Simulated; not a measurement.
# BH2O: frequency calculation

The run: frequency calculation of BH2O, multiplicity 2. Method and program: HF/STO-3G, UHF.

The geometry was optimised with HF/STO-3G. Figures and captions count atoms from 1; the log counts them from 0 in places.

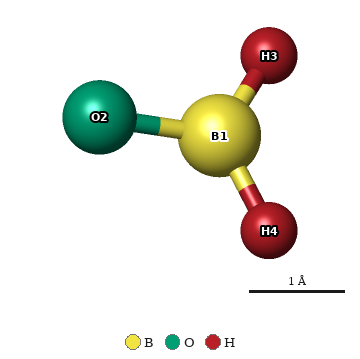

The input geometry (ball-and-stick view, seen at a tilt; atoms are numbered from 1 in the order of the input). Bond lengths as drawn: B–H 1.16 Å and B–O 1.34 Å.

### Input file
```yaml
crystal:
  periodic: [false, false, false]
  atoms:
    - symbol: B
      position_ang: [-0.032516, -0.000135, -0.036329]
    - symbol: O
      position_ang: [1.038541, -0.345080, 0.685844]
    - symbol: H
      position_ang: [-1.027867, -0.570460, 0.144182]
    - symbol: H
      position_ang: [0.077341, 0.855375, -0.813897]
basis:
  gaussian:
    orbitals: STO-3G
magnetization:
  spin_polarized: true
  initial_magnetization: 1
hamiltonian:
  xc: hf
phonons:
  temperatures: {t_min: 298.15, t_max: 298.15, t_step: 1}
```

Run as:
```bash
dft run run.yaml --threads 1 --pin off --max-ram 3480MiB --events-out events.jsonl --progress --plain --runs-dir runs
```

### Log
```
Functional definition: HF
  name "HF"
  exchange = exact_x
  correlation = 0
176 factors; integrals over basis functions are off by at most 4.0e-6 eV
mean field evaluation 1: about -2701.3283 eV, gradient 1.8e1 eV
mean field evaluation 2: about -2701.3420 eV, gradient 1.8e1 eV
mean field evaluation 4: about -2704.4399 eV, gradient 2.8e0 eV
mean field evaluation 8: about -2704.5942 eV, gradient 2.6e-4 eV
mean field -2704.59282121 eV, -99.3919529405 hartree, gradient 3.7e-5 eV, S^2 0.766509; 0 other end points of the search recorded, 0 dependent functions left out
the calculation of the forces begins
reference -2704.59282121 eV, -99.3919529405 hartree; 8, 7 occupied and 4, 5 virtual orbitals, 176 factors
these checks for a lower state are left out or cut short: stability, starts, cluster_reference, orbital_swaps, neighbouring_geometries, increment
176 factors; integrals over basis functions are off by at most 4.0e-6 eV
mean field evaluation 16: about -2704.5815 eV, gradient 1.4e-4 eV
mean field -2704.59266543 eV, -99.3919472159 hartree, gradient 1.5e-6 eV, S^2 0.766529; 0 other end points of the search recorded, 0 dependent functions left out
the calculation of the forces begins
reference -2704.59266543 eV, -99.3919472159 hartree; 8, 7 occupied and 4, 5 virtual orbitals, 176 factors
these checks for a lower state are left out or cut short: stability, starts, cluster_reference, orbital_swaps, neighbouring_geometries, increment
176 factors; integrals over basis functions are off by at most 4.0e-6 eV
mean field -2704.59266389 eV, -99.3919471592 hartree, gradient 1.5e-6 eV, S^2 0.766491; 0 other end points of the search recorded, 0 dependent functions left out
the calculation of the forces begins
reference -2704.59266389 eV, -99.3919471592 hartree; 8, 7 occupied and 4, 5 virtual orbitals, 176 factors
these checks for a lower state are left out or cut short: stability, starts, cluster_reference, orbital_swaps, neighbouring_geometries, increment
176 factors; integrals over basis functions are off by at most 4.0e-6 eV
mean field evaluation 32: about -2704.5928 eV, gradient 6.5e-5 eV
mean field -2704.59275982 eV, -99.3919506846 hartree, gradient 1.4e-6 eV, S^2 0.766488; 0 other end points of the search recorded, 0 dependent functions left out
the calculation of the forces begins
reference -2704.59275982 eV, -99.3919506846 hartree; 8, 7 occupied and 4, 5 virtual orbitals, 176 factors
these checks for a lower state are left out or cut short: stability, starts, cluster_reference, orbital_swaps, neighbouring_geometries, increment
176 factors; integrals over basis functions are off by at most 4.0e-6 eV
mean field -2704.59276135 eV, -99.3919507407 hartree, gradient 1.4e-6 eV, S^2 0.766531; 0 other end points of the search recorded, 0 dependent functions left out
the calculation of the forces begins
reference -2704.59276135 eV, -99.3919507407 hartree; 8, 7 occupied and 4, 5 virtual orbitals, 176 factors
these checks for a lower state are left out or cut short: stability, starts, cluster_reference, orbital_swaps, neighbouring_geometries, increment
176 factors; integrals over basis functions are off by at most 4.0e-6 eV
mean field -2704.59278635 eV, -99.3919516595 hartree, gradient 1.4e-6 eV, S^2 0.766498; 0 other end points of the search recorded, 0 dependent functions left out
the calculation of the forces begins
reference -2704.59278635 eV, -99.3919516595 hartree; 8, 7 occupied and 4, 5 virtual orbitals, 176 factors
these checks for a lower state are left out or cut short: stability, starts, cluster_reference, orbital_swaps, neighbouring_geometries, increment
176 factors; integrals over basis functions are off by at most 4.0e-6 eV
mean field -2704.59278681 eV, -99.3919516766 hartree, gradient 1.4e-6 eV, S^2 0.766521; 0 other end points of the search recorded, 0 dependent functions left out
the calculation of the forces begins
reference -2704.59278681 eV, -99.3919516766 hartree; 8, 7 occupied and 4, 5 virtual orbitals, 176 factors
these checks for a lower state are left out or cut short: stability, starts, cluster_reference, orbital_swaps, neighbouring_geometries, increment
176 factors; integrals over basis functions are off by at most 4.0e-6 eV
mean field evaluation 64: about -2704.5928 eV, gradient 2.3e-6 eV
mean field -2704.59277252 eV, -99.3919511513 hartree, gradient 2.2e-6 eV, S^2 0.766506; 0 other end points of the search recorded, 0 dependent functions left out
the calculation of the forces begins
reference -2704.59277252 eV, -99.3919511513 hartree; 8, 7 occupied and 4, 5 virtual orbitals, 176 factors
these checks for a lower state are left out or cut short: stability, starts, cluster_reference, orbital_swaps, neighbouring_geometries, increment
176 factors; integrals over basis functions are off by at most 4.0e-6 eV
mean field -2704.59277238 eV, -99.3919511463 hartree, gradient 2.2e-6 eV, S^2 0.766513; 0 other end points of the search recorded, 0 dependent functions left out
the calculation of the forces begins
reference -2704.59277238 eV, -99.3919511463 hartree; 8, 7 occupied and 4, 5 virtual orbitals, 176 factors
Total energy: -2704.59282121 eV, -99.3919529405 hartree
Atom 0 at    -0.032516    -0.000135    -0.036329 Å, force     0.000327    -0.000105     0.000220 eV/Å
Atom 1 at     1.038541    -0.345080     0.685844 Å, force    -0.000441     0.000142    -0.000298 eV/Å
Atom 2 at    -1.027867    -0.570460     0.144182 Å, force     0.000001    -0.000092     0.000088 eV/Å
Atom 3 at     0.077341     0.855375    -0.813897 Å, force     0.000114     0.000055    -0.000011 eV/Å
Dipole moment:    -0.049870     0.016061    -0.033625 e Å
Vibrations: 964.62 1166.29 1303.84 1587.20 3166.57 3317.47 cm⁻¹, zero-point energy 0.713281 eV
```

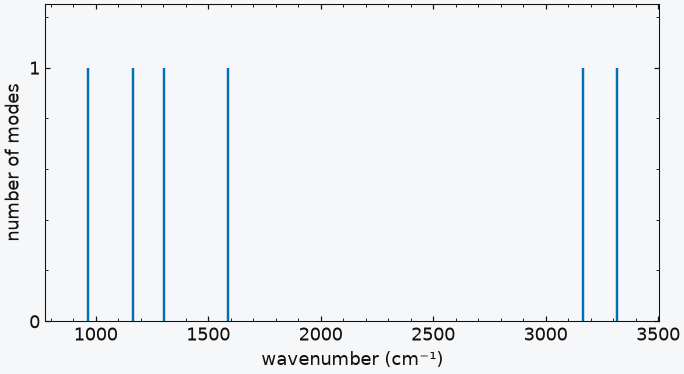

Harmonic vibrational wavenumbers from the force constants; neighbouring modes closer than 11 cm⁻¹ are counted in one stick. 6 modes from 965 to 3317 cm⁻¹, none imaginary.

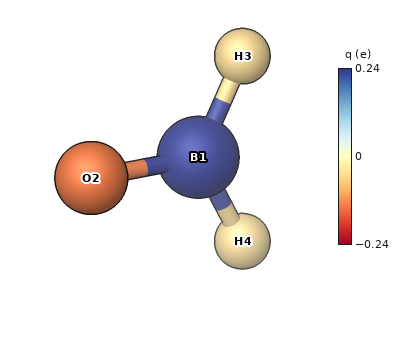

Mulliken charges, as the colour of each atom (ball-and-stick view, seen at a tilt; atoms are numbered from 1 in the order of the input; Mulliken charges depend strongly on the basis). By element: B +0.23, O −0.13 and H −0.05 e.

### Key numbers

| quantity | value |
| --- | --- |
| outcome | converged |
| total energy | −99.391953 hartree |
| basis functions | 12 |
| largest force | 0.001 eV/Å |
| ⟨S²⟩ | 0.767 |
| zero-point energy | 0.026213 hartree |
| dipole moment | 0.30 D |
| wavenumbers, lowest and highest | 965 and 3317 cm⁻¹ |
| hardware | 1 thread of Intel Xeon @ 2.50GHz (Skylake/Cascade Lake), 16 GiB of memory available, shared host |
| wall time | 1.1 s |
| peak memory | 0.081 GiB |
